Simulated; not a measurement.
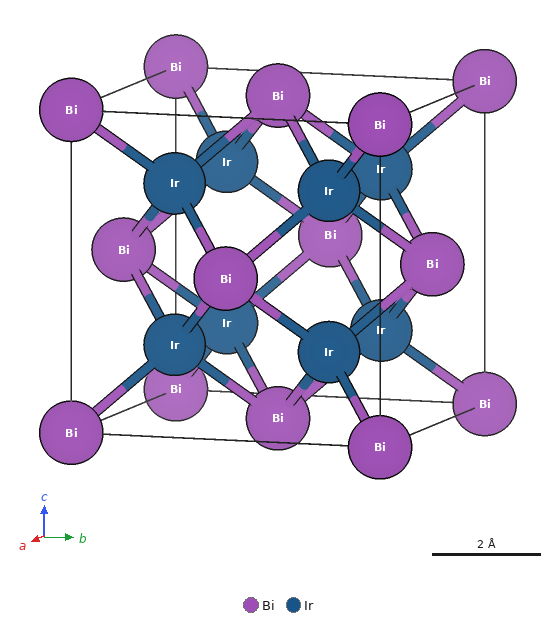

Figure 1. The structure as given in the input (ball-and-stick view of the cell 4 times as large as that of the calculation, set on its symmetry axes, seen slightly off an axis). Near neighbours in the crystal (not all of them lie inside the picture): Bi has 8 Ir at 2.64 Å; Ir has 4 Bi at 2.64 Å.

Single-point calculation of BiIr2

The run: single-point calculation of BiIr2 (3 atoms in the cell). Method and program: DFT PBE, scalar-relativistic, plane waves, PAW, no spin polarisation.

The structure was made by swapping elements on the sites of another compound; it need not be a known phase. It belongs to a series of runs on one base structure; here: fluorite type (Fm-3m, No. 225).

The input
```yaml
crystal:
  lattice:
    - [0.0, 3.0433976054, 3.0433976054]
    - [3.0433976054, 0.0, 3.0433976054]
    - [3.0433976054, 3.0433976054, 0.0]
  atoms:
    - { symbol: Bi, position: [0.0, 0.0, 0.0] }
    - { symbol: Ir, position: [0.25, 0.25, 0.25] }
    - { symbol: Ir, position: [0.75, 0.75, 0.75] }
basis:
  ecutwfc: 420
kpoints:
  mp_grid: { grid: [6, 6, 6] }
hamiltonian:
  xc: pbe
scf:
  occupations: { method: gaussian, width: 0.1 }
  lower_state_search: "off"
output:
  forces: true
  stress: true
  eigenvalues: true
```

Hardware: 1 thread of Arm Neoverse V1, 24 GiB of memory available, shared host.

Launch command:
```bash
dft run input.yaml --threads 1 --pin off --max-ram 2560MiB --backend cpu --events-out ev --progress --plain --runs-dir out
```

Output
```
Engine: dft, aarch64-unknown-linux-gnu
Pseudopotentials: kind: paw
Pseudopotential: Bi, paw, valence charge 15, recommended cutoff 420 eV (normal), Bi.paw
Pseudopotential: Ir, paw, valence charge 17, recommended cutoff 420 eV (normal), Ir.paw
Functional definition: PBE
  parameter kappa = 0.804
  parameter beta = 0.06672455060314922
  exchange = pbe_x(kappa = kappa, mu = beta*pi^2/3)
  correlation = pbe_c(beta = beta)
Crystal: 3 atoms, lattice volume = 56.378 Å³
Basis set: ecut = 420 eV, 1067 PW (Γ), exchange–correlation on 60×60×60 points (8 copies of the dense FFT grid, shifted against one another)
Bands: 30, of which v1, the nominal top of the filled ones, is band 25 counted from 1 (24 counted from 0)
Symmetry: 48 space group operations
Space group: Fm-3m (ITA 225), of the structure as read, at distance tolerance 3.8e-5 Å
k-points: 16 of 216
Non-local potential: Bi, projectors of the file, l = 0: 2, l = 1: 2, l = 2: 2, l = 3: 2
Non-local potential: Ir, projectors of the file, l = 0: 3, l = 1: 2, l = 2: 2, l = 3: 1
PAW form: soft (Blöchl's): semilocal exchange-correlation on the pseudo side does not see the compensation charge
PAW one-centre angular grid: Bi, 590 points (default); XC on 64 Gauss nodes
PAW one-centre angular grid: Ir, 590 points (default); XC on 64 Gauss nodes
Initial density: superposition of atomic densities (neutral atoms: chi_scale 0, normalization atom), corrected by the library's trained network
Initial wavefunctions: pseudopotential atomic-orbital guess
Functional: x = pbe(κ = 0.804, μ = 0.2195149727645171), c = pbe(β = 0.06672455060314922)
SCF iter   1: F=—  HF=-36264.717626 eV  |F-HF|=—  |Δ(HF+E_count)|=         —  Δρ=3.54e-3  dr2=1.83e-3  ethr=1.77e-3  ⟨swp⟩=5.9  Hψ=1844  notcnv=0
preconditioner: auto → none  [insulator: Δε(μ)=0.205 eV  Ē_g=13.967 eV  σ=0.100 eV  W_gap=0.77  n_scr=14 (ndim 8)  ℏωp=28.4 eV  f_vac=0.018  D(μ)=0.75/eV (n_scr^D=0)  ε∞_Penn≈5.1]
SCF iter   2: F=—  HF=-36264.718440 eV  |F-HF|=—  |Δ(HF+E_count)|=   8.14e-4  Δρ=1.76e-3  dr2=4.68e-4  ethr=3.74e-6  ⟨swp⟩=2.9  Hψ=1049  notcnv=0
SCF iter   3: F=—  HF=-36264.718703 eV  |F-HF|=—  |Δ(HF+E_count)|=   2.62e-4  Δρ=7.99e-4  dr2=4.21e-4  ethr=9.55e-7  ⟨swp⟩=2.0  Hψ=813  notcnv=0
automatic band count: iteration 3 solves 29 bands in place of 30: the levels show a gap, and the empty bands left out lie too high to hold charge; the band table lists the bands solved (type scf.n_extra_bands for more)
SCF iter   4: F=—  HF=-36264.718605 eV  |F-HF|=—  |Δ(HF+E_count)|=   9.82e-5  Δρ=7.89e-5  dr2=1.76e-6  ethr=8.58e-7  ⟨swp⟩=2.0  Hψ=623  notcnv=0
SCF iter   5: F=—  HF=-36264.718601 eV  |F-HF|=—  |Δ(HF+E_count)|=   3.12e-6  Δρ=3.36e-5  dr2=2.26e-7  ethr=3.59e-9  ⟨swp⟩=2.1  Hψ=750  notcnv=0
SCF iter   6: F=-36264.718602 eV  HF=-36264.718602 eV  |F-HF|=1.10e-8  |Δ(HF+E_count)|=   2.88e-7  Δρ=6.73e-6  dr2=1.02e-8  ethr=2.04e-10  ⟨swp⟩=7.4  Hψ=2139  notcnv=0
SCF 1 converged in 6 iterations: F = -36264.718602 eV  dr2 = 1.02e-8
  greatest PAW one-centre occupation: 1.000 electrons in one spin orbital (limit 2), on the Ir atom at site 2 (counted from 0), in its partial waves of l = 1
SCF converged after 6 iterations
Free energy (F): -36264.718602 eV
Harris-Foulkes:  -36264.718602 eV  (|F-HF|=1.10e-8)
Internal energy: -36264.714839 eV  (E = F + TS)
E sigma→0 (E₀):  -36264.716720 eV
Entropy (-TS):   -0.003763 eV (-1.254 meV/atom)
Fermi energy:    18.818763 eV
--- Per-component energies (eV) ---
  E_band       = -341.006362
  E_kinetic    = 1562.362713
  E_local      = -4224.589743  (includes V_loc(G=0)·N_el)
  E_nonlocal   = 713.188887
  E_hartree    = 1555.776946
  E_xc         = -686.402788
  E_vxc        = -743.980436  (∫ρ·V_xc dr)
  E_paw        = -29117.591687  (= ΣΔE_a)
  E_vpaw       = -759.539402  (= ΣTr[D̂ρ^β])
  E_aug_tail   = -0.000319  (compensation charges beyond the density's cutoff)
  E_ewald      = -6067.458847
  E_smearing   = -0.003763  (= −TS)
  E_closure    = 0.000000  (closes the sum)
  Σ components = -36264.718602   (vs F -36264.718602, Δ=0.00e0)
--- Forces (eV/Å), atoms counted from 1 ---
  atom   1  Bi    -0.00000000     0.00000000    -0.00000000
  atom   2  Ir     0.00000000    -0.00000000     0.00000000
  atom   3  Ir    -0.00000000    -0.00000000     0.00000000
  max |Σ_I F_I| component: 1.73e-18 eV/Å
--- Stress (GPa, compression-positive) ---
       14.631672      -0.000000      -0.000000
       -0.000000      14.631672       0.000000
       -0.000000       0.000000      14.631672
  P = ⅓ Tr σ = 14.6317 GPa (146.317 kbar)
--- Band table (eV; the first three rows and the last of 16) ---
  k-point 0: bands = ["-72.6429", "-72.6299", "-29.6675", "-29.6675", "-29.6675", "-29.5595", "-29.5595", "-29.5595", "-4.1695", "-4.1695", "-4.1695", "-4.0902", "-4.0902", "5.2340", "13.2873", "13.2873", "13.2873", "14.7494", "14.7494", "18.3212", "18.3212", "18.3212", "19.5711", "19.5711", "19.6597", "23.8255", "23.8255", "23.8255", "24.1921"]
  k-point 1: bands = ["-72.6420", "-72.6308", "-29.6603", "-29.6603", "-29.6601", "-29.5682", "-29.5668", "-29.5668", "-4.1796", "-4.1712", "-4.1712", "-4.0874", "-4.0874", "5.5001", "13.0440", "13.4588", "13.4588", "14.9341", "14.9341", "17.8114", "18.0655", "18.0655", "18.8752", "18.8752", "20.0970", "21.0269", "23.4767", "23.4767", "24.9593"]
  k-point 2: bands = ["-72.6396", "-72.6331", "-29.6410", "-29.6407", "-29.6407", "-29.5899", "-29.5868", "-29.5868", "-4.2003", "-4.1744", "-4.1744", "-4.0817", "-4.0817", "6.1172", "12.6176", "13.8745", "13.8745", "15.4930", "15.4930", "16.8847", "17.4278", "17.4278", "17.6077", "17.6077", "18.1911", "21.3511", "23.3034", "23.3034", "26.1498"]
  k-point 15: bands = ["-72.6374", "-72.6353", "-29.6902", "-29.6809", "-29.6456", "-29.5824", "-29.5477", "-29.5411", "-4.2143", "-4.1899", "-4.1772", "-4.0834", "-4.0676", "6.8951", "12.1058", "13.6271", "14.9525", "15.2623", "15.8331", "15.9841", "17.0697", "17.0818", "17.4865", "17.8265", "17.9641", "19.9207", "19.9336", "24.3183", "25.3595"]
```

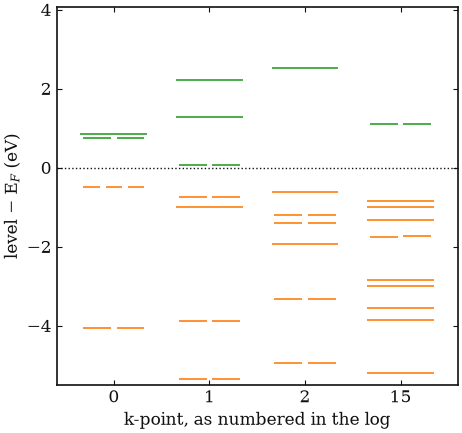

Figure 2. Kohn–Sham levels near the Fermi level (dotted) at the few k-points that the log prints; levels within 0.02 eV of each other stand side by side. The system is metallic on the full mesh.

Results in brief

| quantity | value |
| --- | --- |
| outcome | converged |
| space group (tolerance 0.01 Å) | Fm-3m (225) |
| electrons treated | 49 |
| free energy | −36264.7186 eV |
| Fermi energy | 18.819 eV |
| gap on the k-point mesh | none (metallic) |
| pressure | 14.63 GPa |
| largest force (length of the vector) | under 0.001 eV/Å |
| wall time | 1.6 s |
| peak memory | 0.31 GiB |

Remarks

Spin–orbit coupling is left out, which matters for Bi and Ir. The cell is under a pressure of 14.6 GPa at this level, so it is not at its equilibrium volume.
